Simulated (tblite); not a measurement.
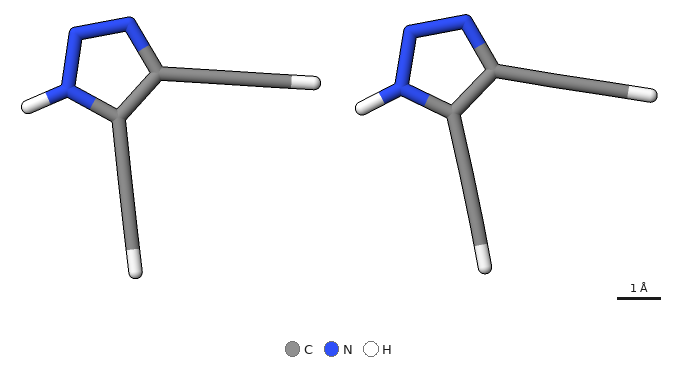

Two geometries of C$_{6}$H$_{3}$N$_{3}$, drawn at one scale. One is the start of a relaxation, the other its converged end. The picture is a stick view, seen face on.

Theory: tblite, GFN2-xTB geometry optimisation, gas phase. 

Which of the two is the end point?

Answer. The left one is the relaxed one. The largest move after the best rigid fit is that of an H atom, 0.30 Å. Largest moves by element: H 0.30 Å, C 0.22 Å, N 0.11 Å. Some distances before and after: C–C 1.446 → 1.396 Å, N–N 1.321 → 1.272 Å, C–C 1.225 → 1.200 Å, C–N 1.332 → 1.355 Å. Bond angles that change, for instance: C–C–C 123.6° → 132.0°, C–C–N 129.5° → 124.0°, N–N–H 126.6° → 121.8°. The energy falls by 0.315 eV in 44 geometry steps.
